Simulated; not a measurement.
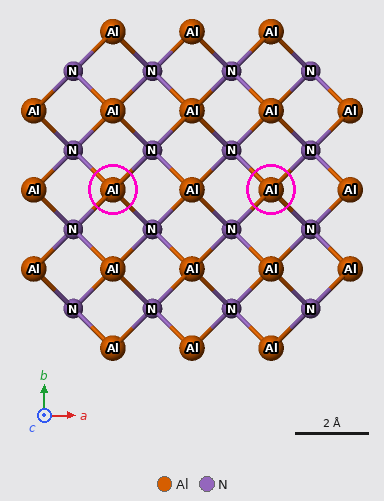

Perfect AlN. Style: ball-and-stick. Shown: the atoms within 5.4 Å of one point, in a slice 5.0 Å thick across the line of sight, along the c axis.

Level of theory: DFT, PBEsol, PAW, plane waves. Set-up: plane-wave cutoff 420 eV; k-point mesh 1 × 1 × 1; mesh shifted by (0.25, 0.25, 0.25); collinear spin. Fermi-Dirac smearing of 0.01 eV. The axes drawn are those of the host's conventional cell.

Two aluminium atoms are replaced by titanium, the two sites 4.4 Å apart at the ringed places, in charge state 0. The supercell has 64 sites, and the atoms are relaxed at the host's cell.

> Predict the relaxed surroundings of the defect.

One site: in the host the Al atom has 4 N at 1.90 Å; the Ti atom ends with 4 N at 1.93 to 1.98 Å. The other site: in the host the Al atom has 4 N at 1.90 Å; the Ti atom ends with 4 N at 1.93 to 1.98 Å. Of the host's atoms, a nitrogen atom moves furthest from its site, by 0.07 Å. The cell's net moment is 2.00 μB.

The relaxed defect, seen from the same direction:

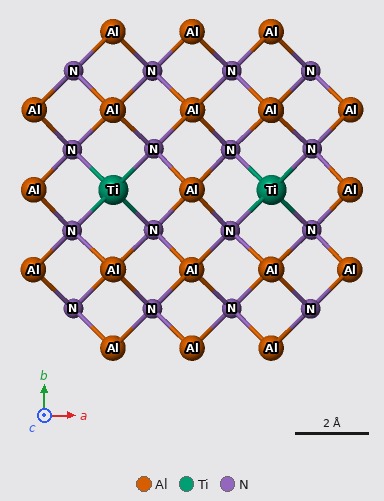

The PBEsol relaxation behind this (64 atoms in its input) took 11 s of wall time on one NVIDIA GB300 GPU, with 8 threads of Arm Neoverse V2. Launch command: `dft run in.yaml --threads 8 --pin off --max-ram 118750MiB --runs-dir r --events-out ev --progress --plain --backend cuda --devices 0,`. The machine was shared, and the program was a development build.
